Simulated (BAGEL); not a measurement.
# CH2FNOSi (SMILES O=C=N[SiH2]F) at RI-MP2/cc-pVDZ (density fitting with qzvpp-jkfit)

Aim: the energy change on altering one bond length of CH2FNOSi at RI-MP2/cc-pVDZ (density fitting with qzvpp-jkfit), from 2 runs. 

The results are computed with BAGEL 1.2.2.

2 further runs of the same task are left out: 2 set aside as unsound or not needed.

### 1 The structure to begin with

CH2FNOSi has 7 atoms, charge 0, and is taken as a singlet. As SMILES, `O=C=N[SiH2]F`. The coordinates come from a PBE0-D4/def2-TZVP relaxation. This is one conformer, not always the lowest.

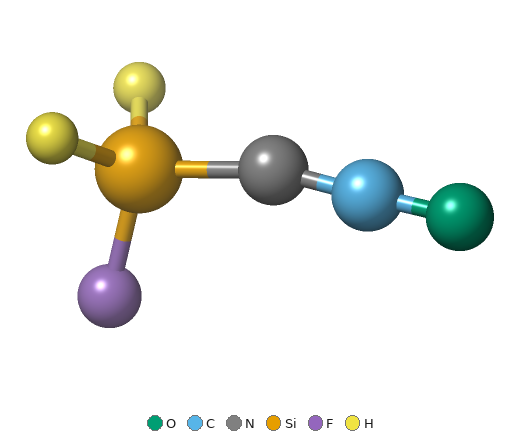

The structure, seen from a chosen angle (oxygen teal, carbon blue, nitrogen grey, silicon amber, fluorine purple, hydrogen yellow).

### 2 A single-point energy at RI-MP2/cc-pVDZ (density fitting with qzvpp-jkfit)

Input file mp2.json:

```json
{ "bagel" : [

{
  "title" : "molecule",
  "basis" : "cc-pvdz.json",
  "df_basis" : "qzvpp-jkfit",
  "angstrom" : true,
  "geometry" : [
    { "atom" : "O", "xyz" : [   -0.573800,   -2.908000,   -0.552000 ] },
    { "atom" : "C", "xyz" : [   -0.306900,   -1.816900,   -0.256100 ] },
    { "atom" : "N", "xyz" : [   -0.019000,   -0.706200,    0.076100 ] },
    { "atom" : "Si", "xyz" : [    0.212100,    0.968300,    0.188900 ] },
    { "atom" : "F", "xyz" : [   -0.420200,    1.671000,   -1.091000 ] },
    { "atom" : "H", "xyz" : [   -0.490300,    1.470300,    1.384800 ] },
    { "atom" : "H", "xyz" : [    1.659300,    1.253600,    0.203700 ] }
  ]
},
{
  "title" : "hf"
},
{
  "title" : "mp2",
  "ncore" : 9
}

]}
```

The basis set cc-pVDZ is read from a file made from the Basis Set Exchange's data (not shown).

Command:

```sh
$ BAGEL_NUM_THREADS=1 BAGEL mp2.json > mp2.out
```

What it wrote:

```text
* using 1 threads per process

  ===============================================================
  ===============================================================

  *** Geometry ***

  { "atom" : "O", "xyz" : [     -1.084325,     -5.495324,     -1.043129 ] },
  { "atom" : "C", "xyz" : [     -0.579957,     -3.433443,     -0.483959 ] },
  { "atom" : "N", "xyz" : [     -0.035905,     -1.334525,      0.143808 ] },
  { "atom" : "Si", "xyz" : [      0.400811,      1.829822,      0.356969 ] },
  { "atom" : "F", "xyz" : [     -0.794063,      3.157732,     -2.061691 ] },
  { "atom" : "H", "xyz" : [     -0.926533,      2.778464,      2.616893 ] },
  { "atom" : "H", "xyz" : [      3.135623,      2.368961,      0.384937 ] },

  Number of auxiliary basis functions:      470

  Since a DF basis is specified, we compute 2- and 3-index integrals:
    o Being stored without compression. Storage requirement is 0.027 GB

  Number of basis functions:       84
  Number of electrons      :       46

    * METHOD: MOLECULE                             0.36

  *** RHF ***

  === Nuclear Repulsion ===
   204.9228988254

      * DIIS with orbital gradients will be used.

  === RHF iteration (cc-pvdz.json) ===
      0       -556.56802361          0.01775612           0.10
      1       -556.73487004          0.01239165           0.09
      2       -556.83225640          0.00131894           0.09
      3       -556.83336713          0.00065925           0.09
      4       -556.83365932          0.00012645           0.09
      5       -556.83367168          0.00003987           0.09
      6       -556.83367320          0.00001135           0.09
      7       -556.83367339          0.00000327           0.09
      8       -556.83367340          0.00000135           0.09
      9       -556.83367340          0.00000053           0.09
     10       -556.83367340          0.00000029           0.09
     11       -556.83367340          0.00000014           0.09
     12       -556.83367340          0.00000005           0.09
     13       -556.83367340          0.00000002           0.09
     14       -556.83367340          0.00000001           0.09
    * SCF iteration converged.

    * Permanent dipole moment:
           (   -0.353973,    -0.420315,    -0.568737) a.u.

    * METHOD: HF                                   1.65

  *** RHF ***

  === Nuclear Repulsion ===
   204.9228988254

      * DIIS with orbital gradients will be used.

  === RHF iteration (cc-pvdz.json) ===
      0       -556.83367340          0.00000000           0.09
    * SCF iteration converged.

    * Permanent dipole moment:
           (   -0.353973,    -0.420315,    -0.568737) a.u.

  === DF-MP2 calculation ===

    * freezing 9 orbitals
    * 3-index integral transformation done
    * assembly done

      MP2 correlation energy:   -0.7353934240      0.07

      MP2 total energy:       -557.5690668260

    * METHOD: MP2                                  0.27

  ===============================================================
```

Run time: 2.5 s. Hardware: 1 thread of Arm Neoverse N1, shared host; peak memory 0.11 GiB.

### 3 The distorted shape

Input file input.json:

```json
{ "bagel": [

{
  "title": "molecule",
  "basis": "cc-pvdz.json",
  "df_basis": "qzvpp-jkfit",
  "angstrom": true,
  "geometry": [
    { "atom": "O", "xyz": [   -0.707253,   -3.453564,   -0.699954 ] },
    { "atom": "C", "xyz": [   -0.306900,   -1.816900,   -0.256100 ] },
    { "atom": "N", "xyz": [   -0.019000,   -0.706200,    0.076100 ] },
    { "atom": "Si", "xyz": [    0.212100,    0.968300,    0.188900 ] },
    { "atom": "F", "xyz": [   -0.420200,    1.671000,   -1.091000 ] },
    { "atom": "H", "xyz": [   -0.490300,    1.470300,    1.384800 ] },
    { "atom": "H", "xyz": [    1.659300,    1.253600,    0.203700 ] }
  ]
},
{ "title": "hf" },
{ "title": "mp2", "ncore": 9 }

]}
```

The basis set cc-pVDZ is read from a file made from the Basis Set Exchange's data (not shown).

Command:

```sh
$ BAGEL_NUM_THREADS=1 BAGEL input.json > input.out
```

What it wrote:

```text
* using 1 threads per process

  ===============================================================
  ===============================================================

  *** Geometry ***

  { "atom" : "O", "xyz" : [     -1.336514,     -6.526290,     -1.322721 ] },
  { "atom" : "C", "xyz" : [     -0.579957,     -3.433443,     -0.483959 ] },
  { "atom" : "N", "xyz" : [     -0.035905,     -1.334525,      0.143808 ] },
  { "atom" : "Si", "xyz" : [      0.400811,      1.829822,      0.356969 ] },
  { "atom" : "F", "xyz" : [     -0.794063,      3.157732,     -2.061691 ] },
  { "atom" : "H", "xyz" : [     -0.926533,      2.778464,      2.616893 ] },
  { "atom" : "H", "xyz" : [      3.135623,      2.368961,      0.384937 ] },

  Number of auxiliary basis functions:      470

  Since a DF basis is specified, we compute 2- and 3-index integrals:
    o Being stored without compression. Storage requirement is 0.027 GB

  Number of basis functions:       84
  Number of electrons      :       46

    * METHOD: MOLECULE                             0.35

  *** RHF ***

  === Nuclear Repulsion ===
   192.2497284007

      * DIIS with orbital gradients will be used.

  === RHF iteration (cc-pvdz.json) ===
      0       -556.18997398          0.02333773           0.09
      1       -556.15155315          0.02747888           0.09
      2       -556.62254556          0.00397683           0.09
      3       -556.63681541          0.00192037           0.09
      4       -556.64336820          0.00083469           0.09
      5       -556.64454352          0.00039641           0.09
      6       -556.64490657          0.00019695           0.09
      7       -556.64495725          0.00004026           0.09
      8       -556.64495876          0.00002142           0.09
      9       -556.64495908          0.00000568           0.09
     10       -556.64495911          0.00000296           0.09
     11       -556.64495912          0.00000184           0.09
     12       -556.64495913          0.00000125           0.09
     13       -556.64495914          0.00000086           0.09
     14       -556.64495914          0.00000056           0.09
     15       -556.64495914          0.00000021           0.09
     16       -556.64495914          0.00000008           0.09
     17       -556.64495914          0.00000005           0.09
     18       -556.64495914          0.00000003           0.09
     19       -556.64495914          0.00000001           0.09
     20       -556.64495914          0.00000001           0.09
    * SCF iteration converged.

    * Permanent dipole moment:
           (   -0.607303,    -1.490030,    -0.842185) a.u.

    * METHOD: HF                                   2.17

  *** RHF ***

  === Nuclear Repulsion ===
   192.2497284007

      * DIIS with orbital gradients will be used.

  === RHF iteration (cc-pvdz.json) ===
      0       -556.64495914          0.00000000           0.09
    * SCF iteration converged.

    * Permanent dipole moment:
           (   -0.607303,    -1.490030,    -0.842185) a.u.

  === DF-MP2 calculation ===

    * freezing 9 orbitals
    * 3-index integral transformation done
    * assembly done

      MP2 correlation energy:   -0.7207725311      0.06

      MP2 total energy:       -557.3657316726

    * METHOD: MP2                                  0.26

  ===============================================================
```

Run time: 3 s. Hardware: 1 thread of Arm Neoverse N1, shared host; peak memory 0.12 GiB.

### 4 Outcome

Level: RI-MP2/cc-pVDZ (density fitting with qzvpp-jkfit), 9 core orbitals frozen.

```
                                                         quantity          value
                                        first shape: total energy  -557.56907 Eh
         first shape: correlation energy (9 core orbitals frozen)     -735.4 mEh
                                    distorted shape: total energy  -557.36573 Eh
     distorted shape: correlation energy (9 core orbitals frozen)     -720.8 mEh
energy change with the O1–C2 bond stretched from 1.162 to 1.742 Å       5.533 eV
```

What this shows: With the O1–C2 bond stretched from 1.162 to 1.742 Å the energy rises by 5.53 eV (534 kJ/mol). The first shape isn't relaxed at this level, so the change isn't measured from a minimum. A restricted reference can't describe the breaking bond well at this length.
